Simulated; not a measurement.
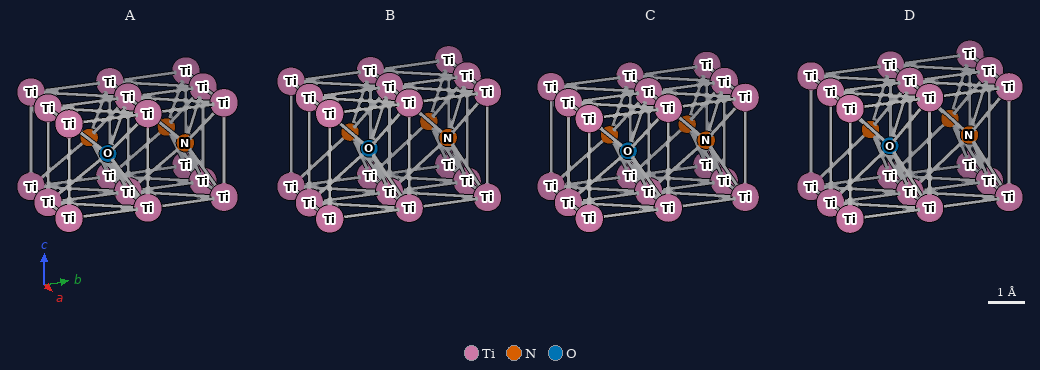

4 geometries from one relaxation of crystalline Ti₄N₃O (a generated structure, set up in P-6m2) (coarse preliminary run), in shuffled order. Style: ball-and-stick. Shown: the cell of the calculation, slightly off an axis.

These are results of DFT PBE, scalar-relativistic, plane waves, PAW, not measurements. Set-up: plane-wave cutoff 420 eV; k-point mesh 3 × 3 × 6; occupations gaussian; smearing width 0.1 eV; collinear spin; cell and atoms relaxed; force threshold 0.04 eV/Å; at most 70 steps.

Q: Order the frames from highest to lowest energy.

A: D, B, C, A. They are steps 0, 1, 2, 8, at +505 meV per atom, +246 meV per atom, +64.4 meV per atom relative to the last. The largest moves relative to the cell, 0.057 Å, are those of Ti atoms. Largest moves by element: Ti 0.057 Å, N 0.006 Å. O stays in place. Cell: a = b 5.941 → 5.791 Å (−2.5 %), c 3.173 → 2.709 Å (−14.6 %). Volume −18.9 %. Near-neighbour distances that change, for instance: Ti–Ti 3.173 → 2.709 Å, N–Ti 2.336 → 2.128 Å, N–Ti 2.336 → 2.156 Å, Ti–Ti 2.970 → 2.797 Å. Among the angles between lasting bonds that change: Ti–O–Ti 85.5° → 76.2°, Ti–N–Ti 85.5° → 77.8°, Ti–O–Ti 78.9° → 86.0°. The space group stays P-6m2 (No. 187). The energy falls by 505 meV per atom in 6 accepted moves (8 points after the start). Largest force component: 1.2 eV/Å at the start, 0.0018 eV/Å at the end. Pressure: −34.08 GPa at the start and 0.00 GPa at the end. The SCF was repeated twice at an unchanged geometry on a basis and grid sized afresh for the cell, which shifted the energy by 2.5 meV per atom at most. The program noted that the starting moments weren't kept. The run may lie on a higher electronic state than the lowest, so the end point isn't shown to be the ground-state structure.

Cost: the PBE cell relaxation behind this (8 atoms in its input) took 5.1 min of wall time on one thread of Intel Xeon at 2.7 GHz, with a peak memory of 0.46 GiB. Launch command: `dft run input.yaml --threads 1 --pin off --max-ram 2560MiB --backend cpu --events-out ev --progress --plain --runs-dir out`. The host was shared, so the time is rough. The program was a development build.
